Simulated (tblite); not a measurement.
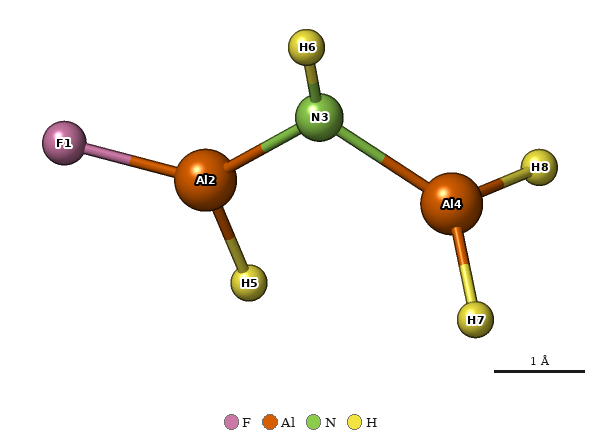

Fig. 1: The input geometry (ball-and-stick view, seen at a tilt; atoms are numbered from 1 in the order of the input). Sticks mark near contacts. Bond lengths as drawn: Al–F 1.64 Å, Al–H 1.53 to 1.54 Å, Al–N 1.80 Å and H–N 1.02 Å.

**Geometry relaxation of Al$_{2}$NH$_{4}$F (part 1 of 2)**

System: Al$_{2}$NH$_{4}$F.
Method: GFN2-xTB, R-SCC (tblite 0.8.0).

The geometry comes from this level: GFN2-xTB.

## Input (xtb_job.py)
```python
"""GFN2-xTB geometry optimisation"""
import json
import numpy as np
from tblite.interface import Calculator
from tblite.interface import symbols_to_numbers
from scipy.optimize import minimize

symbols = list(map(str, np.loadtxt("input.xyz", skiprows=2, usecols=0, dtype=str, ndmin=1)))
numbers = np.array(symbols_to_numbers(symbols))
positions = np.loadtxt("input.xyz", skiprows=2, usecols=(1, 2, 3), ndmin=2) / 0.5291772

xtb = Calculator("GFN2-xTB", numbers, positions, charge=0, uhf=0)
xtb.set("verbosity", 0)
xtb.set("accuracy", 0.01)
last, frames, energies, grads = [None], [], [], []

def fun(x):
    xtb.update(x.reshape(-1, 3))
    last[0] = xtb.singlepoint(last[0])
    return float(last[0].get('energy')), last[0].get('gradient').ravel()

def show(x):
    e, g = fun(x)
    frames.append(x.reshape(-1, 3).tolist())
    energies.append(e)
    grads.append(g.reshape(-1, 3).tolist())
    print(f"{len(energies) - 1:4d} {e:16.9f} {np.abs(g).max():12.3e} {np.linalg.norm(g):12.3e}")

print("step      energy/Eh       max grad     grad norm")
show(positions.ravel())
opt = minimize(fun, positions.ravel(), jac=True, method="BFGS", callback=show, options={"gtol": 3e-05, "maxiter": 500})
print("converged:", opt.success, "-", opt.message)
fun(opt.x)
sp = last[0]
final = opt.x.reshape(-1, 3)
print("final geometry (angstrom)")
for s, p in zip(symbols, final * 0.529177210903):
    print(f"{s:<2} {p[0]:12.6f} {p[1]:12.6f} {p[2]:12.6f}")
print(f"Energy: {sp.get('energy') * 27.211386:.8f} eV")
eps = np.atleast_2d(sp.get("orbital-energies")) * 27.211386
occ = np.atleast_2d(sp.get("orbital-occupations"))
filled = occ.sum(axis=0) if eps.shape[0] == 1 else occ[0]
homo = np.nonzero(filled > 0.5)[0].max()
print(f"HOMO {eps[0, homo]:.4f} eV")
if homo + 1 < eps.shape[1]:
    print(f"LUMO {eps[0, homo + 1]:.4f} eV, gap {eps[0, homo + 1] - eps[0, homo]:.4f} eV")
mu = sp.get("dipole") * 2.541746
print(f"Dipole moment: {np.linalg.norm(mu):.4f} D, components " + " ".join(f"{c:.4f}" for c in mu))
q = sp.get("charges")
print("Charges:", " ".join(f"{s}{i + 1}={c:+.4f}" for i, (s, c) in enumerate(zip(symbols, q))))
out = {k: np.asarray(sp.get(k)).tolist() for k in ("energy", "gradient", "charges", "dipole", "orbital-energies", "orbital-occupations")}
out.update(symbols=symbols, positions=(positions * 0.529177210903).tolist(), final=final.tolist(), frames=frames, step_energies=energies, grads=grads, success=bool(opt.success))
json.dump(out, open("results.json", "w"))
```

## File input.xyz
```
8

F     -2.814440    -0.202020     1.108700
Al    -1.221350    -0.231180     0.701470
N     -0.392950     0.472600    -0.727130
Al     1.357370     0.100580    -0.509750
H     -0.282400    -0.957740     1.662580
H     -0.867010     0.971210    -1.476480
H      2.259150     1.053440     0.304640
H      1.961650    -1.206890    -1.064030
```

Hardware: 1 thread of Intel Xeon @ 2.70GHz, 189 GiB of memory available, shared host.

Launch command:
```bash
python xtb_job.py
```

## What the program printed
```
step      energy/Eh       max grad     grad norm
   0    -11.976918101    7.653e-05    1.872e-04
   1    -11.976918131    5.790e-05    1.428e-04
   2    -11.976918176    4.693e-05    1.165e-04
   3    -11.976918214    4.798e-05    1.447e-04
   4    -11.976918243    5.767e-05    1.575e-04
   5    -11.976918289    7.090e-05    1.632e-04
   6    -11.976918357    6.550e-05    1.737e-04
   7    -11.976918415    8.327e-05    1.767e-04
   8    -11.976918466    9.258e-05    1.650e-04
   9    -11.976918512    7.444e-05    1.536e-04
  10    -11.976918556    7.925e-05    1.572e-04
  11    -11.976918608    8.199e-05    1.766e-04
  12    -11.976918671    1.102e-04    2.042e-04
  13    -11.976918755    1.180e-04    2.381e-04
  14    -11.976918875    1.195e-04    2.807e-04
  15    -11.976919043    1.611e-04    3.186e-04
  16    -11.976919231    1.486e-04    3.075e-04
  17    -11.976919372    9.304e-05    2.320e-04
  18    -11.976919445    7.748e-05    1.717e-04
  19    -11.976919493    6.431e-05    1.714e-04
  20    -11.976919561    7.864e-05    2.199e-04
  21    -11.976919670    1.099e-04    2.917e-04
  22    -11.976919843    1.403e-04    3.510e-04
  23    -11.976920070    1.805e-04    3.408e-04
  24    -11.976920207    1.452e-04    2.351e-04
  25    -11.976920280    7.192e-05    1.411e-04
  26    -11.976920310    4.844e-05    1.319e-04
  27    -11.976920345    6.722e-05    1.520e-04
  28    -11.976920400    7.944e-05    1.880e-04
  29    -11.976920483    9.433e-05    2.174e-04
  30    -11.976920567    9.425e-05    2.007e-04
  31    -11.976920625    6.188e-05    1.519e-04
  32    -11.976920660    5.607e-05    1.268e-04
  33    -11.976920690    5.862e-05    1.320e-04
  34    -11.976920727    7.682e-05    1.502e-04
  35    -11.976920771    6.493e-05    1.538e-04
  36    -11.976920808    6.630e-05    1.225e-04
  37    -11.976920828    4.155e-05    8.007e-05
  38    -11.976920837    2.698e-05    6.100e-05
converged: True - Optimization terminated successfully.
final geometry (angstrom)
F     -2.818186    -0.223509     1.094572
Al    -1.221313    -0.231699     0.701924
N     -0.392325     0.477797    -0.723601
Al     1.357401     0.100609    -0.510126
H     -0.280170    -0.940461     1.673959
H     -0.865904     0.980911    -1.470214
H      2.269846     1.049009     0.297189
H      1.950671    -1.212657    -1.063704
Energy: -325.90861600 eV
HOMO -11.0991 eV
LUMO -6.8403 eV, gap 4.2588 eV
Dipole moment: 1.3935 D, components 0.2349 0.6652 -1.2017
Charges: F1=-0.2439 Al2=+0.4548 N3=-0.4035 Al4=+0.3843 H5=-0.1103 H6=+0.2055 H7=-0.1433 H8=-0.1435
```

## Trajectory as extended XYZ (Å, eV, eV/Å), 26 of the 39 frames kept, from step=0 to step=38
```
8
Properties=species:S:1:pos:R:3:forces:R:3 step=0 energy=-325.90854
F    -2.8144   -0.2020    1.1087    0.0023  -0.0007  -0.0033
Al   -1.2213   -0.2312    0.7015   -0.0002  -0.0026   0.0039
N    -0.3930    0.4726   -0.7271   -0.0022   0.0003  -0.0024
Al    1.3574    0.1006   -0.5098   -0.0018   0.0039   0.0021
H    -0.2824   -0.9577    1.6626   -0.0003   0.0024   0.0002
H    -0.8670    0.9712   -1.4765    0.0009   0.0006   0.0012
H     2.2591    1.0534    0.3046    0.0014  -0.0023  -0.0012
H     1.9616   -1.2069   -1.0640    0.0000  -0.0015  -0.0004
8
Properties=species:S:1:pos:R:3:forces:R:3 step=2 energy=-325.90855
F    -2.8144   -0.2021    1.1086   -0.0003  -0.0008  -0.0024
Al   -1.2213   -0.2313    0.7016    0.0020  -0.0007  -0.0002
N    -0.3930    0.4726   -0.7272   -0.0015  -0.0016   0.0015
Al    1.3573    0.1007   -0.5097   -0.0013   0.0008   0.0002
H    -0.2824   -0.9577    1.6626    0.0007   0.0015   0.0014
H    -0.8670    0.9712   -1.4765   -0.0006   0.0018  -0.0005
H     2.2592    1.0534    0.3046    0.0019  -0.0013  -0.0004
H     1.9616   -1.2069   -1.0640   -0.0010   0.0003   0.0004
8
Properties=species:S:1:pos:R:3:forces:R:3 step=3 energy=-325.90855
F    -2.8143   -0.2021    1.1084   -0.0014  -0.0010  -0.0019
Al   -1.2213   -0.2314    0.7017    0.0020   0.0005  -0.0023
N    -0.3931    0.4726   -0.7272   -0.0013  -0.0016   0.0022
Al    1.3572    0.1008   -0.5096   -0.0004  -0.0017  -0.0012
H    -0.2824   -0.9576    1.6626    0.0016   0.0008   0.0025
H    -0.8670    0.9713   -1.4765   -0.0009   0.0017  -0.0005
H     2.2593    1.0533    0.3046    0.0022  -0.0005   0.0001
H     1.9616   -1.2070   -1.0640   -0.0018   0.0018   0.0010
8
Properties=species:S:1:pos:R:3:forces:R:3 step=5 energy=-325.90855
F    -2.8143   -0.2022    1.1081   -0.0016  -0.0013  -0.0013
Al   -1.2211   -0.2315    0.7018   -0.0005   0.0010  -0.0025
N    -0.3933    0.4724   -0.7272    0.0005   0.0002   0.0001
Al    1.3571    0.1010   -0.5096    0.0007  -0.0037  -0.0021
H    -0.2823   -0.9574    1.6628    0.0025   0.0001   0.0033
H    -0.8670    0.9715   -1.4764   -0.0009   0.0008   0.0008
H     2.2595    1.0531    0.3045    0.0018   0.0002   0.0005
H     1.9615   -1.2069   -1.0640   -0.0025   0.0027   0.0013
8
Properties=species:S:1:pos:R:3:forces:R:3 step=6 energy=-325.90855
F    -2.8143   -0.2024    1.1077   -0.0014  -0.0016  -0.0009
Al   -1.2210   -0.2316    0.7018   -0.0027   0.0008  -0.0013
N    -0.3935    0.4723   -0.7272    0.0026   0.0018  -0.0022
Al    1.3569    0.1010   -0.5096    0.0013  -0.0034  -0.0018
H    -0.2822   -0.9571    1.6631    0.0026   0.0000   0.0032
H    -0.8670    0.9717   -1.4764   -0.0009   0.0000   0.0019
H     2.2598    1.0529    0.3044    0.0010   0.0004   0.0002
H     1.9613   -1.2069   -1.0639   -0.0026   0.0020   0.0009
8
Properties=species:S:1:pos:R:3:forces:R:3 step=8 energy=-325.90855
F    -2.8143   -0.2027    1.1070   -0.0012  -0.0021  -0.0004
Al   -1.2209   -0.2318    0.7018   -0.0026  -0.0001   0.0009
N    -0.3937    0.4722   -0.7272    0.0048   0.0026  -0.0030
Al    1.3568    0.1010   -0.5096    0.0019   0.0005   0.0007
H    -0.2818   -0.9568    1.6636    0.0008   0.0013   0.0012
H    -0.8671    0.9720   -1.4762   -0.0012  -0.0004   0.0021
H     2.2603    1.0526    0.3043   -0.0008  -0.0003  -0.0008
H     1.9609   -1.2067   -1.0638   -0.0014  -0.0014  -0.0007
8
Properties=species:S:1:pos:R:3:forces:R:3 step=9 energy=-325.90856
F    -2.8144   -0.2028    1.1068   -0.0012  -0.0022  -0.0003
Al   -1.2209   -0.2318    0.7018   -0.0006  -0.0002   0.0008
N    -0.3937    0.4723   -0.7273    0.0038   0.0018  -0.0011
Al    1.3567    0.1010   -0.5096    0.0019   0.0023   0.0016
H    -0.2817   -0.9566    1.6639   -0.0006   0.0021  -0.0001
H    -0.8672    0.9721   -1.4761   -0.0014  -0.0001   0.0015
H     2.2605    1.0525    0.3043   -0.0013  -0.0005  -0.0010
H     1.9607   -1.2066   -1.0637   -0.0007  -0.0031  -0.0014
8
Properties=species:S:1:pos:R:3:forces:R:3 step=11 energy=-325.90856
F    -2.8146   -0.2032    1.1063    0.0000  -0.0024  -0.0005
Al   -1.2209   -0.2319    0.7018    0.0029   0.0008  -0.0013
N    -0.3935    0.4723   -0.7274   -0.0006  -0.0001   0.0039
Al    1.3568    0.1011   -0.5096    0.0017   0.0021   0.0010
H    -0.2814   -0.9562    1.6643   -0.0025   0.0032  -0.0018
H    -0.8674    0.9723   -1.4759   -0.0011   0.0003   0.0006
H     2.2607    1.0523    0.3041   -0.0004   0.0004  -0.0002
H     1.9603   -1.2066   -1.0637    0.0001  -0.0042  -0.0017
8
Properties=species:S:1:pos:R:3:forces:R:3 step=12 energy=-325.90856
F    -2.8147   -0.2036    1.1060    0.0014  -0.0025  -0.0008
Al   -1.2209   -0.2320    0.7018    0.0031   0.0016  -0.0024
N    -0.3934    0.4724   -0.7275   -0.0029  -0.0004   0.0057
Al    1.3569    0.1011   -0.5096    0.0011   0.0000  -0.0007
H    -0.2813   -0.9559    1.6646   -0.0029   0.0033  -0.0020
H    -0.8676    0.9725   -1.4757   -0.0005   0.0001   0.0007
H     2.2609    1.0521    0.3040    0.0006   0.0015   0.0008
H     1.9600   -1.2067   -1.0637    0.0000  -0.0035  -0.0013
8
Properties=species:S:1:pos:R:3:forces:R:3 step=14 energy=-325.90857
F    -2.8149   -0.2049    1.1046    0.0046  -0.0029  -0.0013
Al   -1.2206   -0.2321    0.7017   -0.0006   0.0025  -0.0018
N    -0.3932    0.4727   -0.7273   -0.0043   0.0014   0.0048
Al    1.3571    0.1014   -0.5095   -0.0014  -0.0062  -0.0052
H    -0.2810   -0.9545    1.6655   -0.0026   0.0024  -0.0014
H    -0.8681    0.9730   -1.4749    0.0018  -0.0010   0.0017
H     2.2617    1.0516    0.3037    0.0031   0.0042   0.0028
H     1.9591   -1.2073   -1.0638   -0.0005  -0.0004   0.0004
8
Properties=species:S:1:pos:R:3:forces:R:3 step=15 energy=-325.90857
F    -2.8150   -0.2061    1.1034    0.0051  -0.0031  -0.0012
Al   -1.2204   -0.2322    0.7017   -0.0034   0.0021   0.0005
N    -0.3931    0.4729   -0.7271   -0.0026   0.0032   0.0020
Al    1.3573    0.1016   -0.5095   -0.0033  -0.0083  -0.0067
H    -0.2808   -0.9532    1.6662   -0.0019   0.0014  -0.0006
H    -0.8686    0.9735   -1.4743    0.0032  -0.0015   0.0019
H     2.2624    1.0513    0.3035    0.0036   0.0047   0.0030
H     1.9582   -1.2078   -1.0639   -0.0006   0.0013   0.0012
8
Properties=species:S:1:pos:R:3:forces:R:3 step=17 energy=-325.90858
F    -2.8151   -0.2086    1.1011    0.0005  -0.0030   0.0000
Al   -1.2201   -0.2323    0.7015   -0.0034   0.0006   0.0048
N    -0.3929    0.4735   -0.7266    0.0021   0.0045  -0.0021
Al    1.3576    0.1016   -0.5098   -0.0040  -0.0042  -0.0035
H    -0.2805   -0.9507    1.6676   -0.0005  -0.0004   0.0008
H    -0.8693    0.9744   -1.4729    0.0040  -0.0001  -0.0007
H     2.2638    1.0509    0.3032    0.0007   0.0011  -0.0005
H     1.9566   -1.2087   -1.0641    0.0004   0.0015   0.0012
```

Timing: the tblite run behind this (8 atoms in its input) took 0.96 s on one thread of Intel Xeon at 2.7 GHz. The machine was shared with other jobs.
